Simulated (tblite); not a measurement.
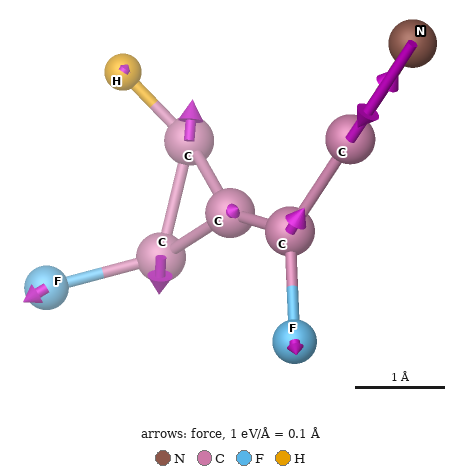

Starting geometry of C5HF2N (charge −1, multiplicity 2) with the computed forces as purple arrows. A ball-and-stick model, seen from a free direction.

The calculation used GFN2-xTB geometry optimisation, gas phase (tblite). 

> Is this structure relaxed? If not, where do the atoms go?

It isn't relaxed: the largest force vector, on the N atom, is 13.00 eV/Å. The final displacements follow the starting forces only in part (cosine between the two patterns 0.43). The largest move after the best rigid fit is that of the H atom, 0.47 Å. By element the largest moves are H 0.47 Å, F 0.29 Å, N 0.28 Å, C 0.22 Å. Some distances before and after: C–N 1.472 → 1.162 Å, C–F 1.341 → 1.441 Å, C–C 1.390 → 1.483 Å, C–C 1.352 → 1.430 Å. Among the angles between lasting bonds that change: C–C–H 122.4° → 150.8°, C–C–H 130.9° → 144.5°, C–C–C 60.7° → 56.2°. After 46 geometry steps the energy has fallen by 364.9 kJ/mol. Cost: 0.18 s on 1 thread of Arm Neoverse V2, with other jobs on the host.
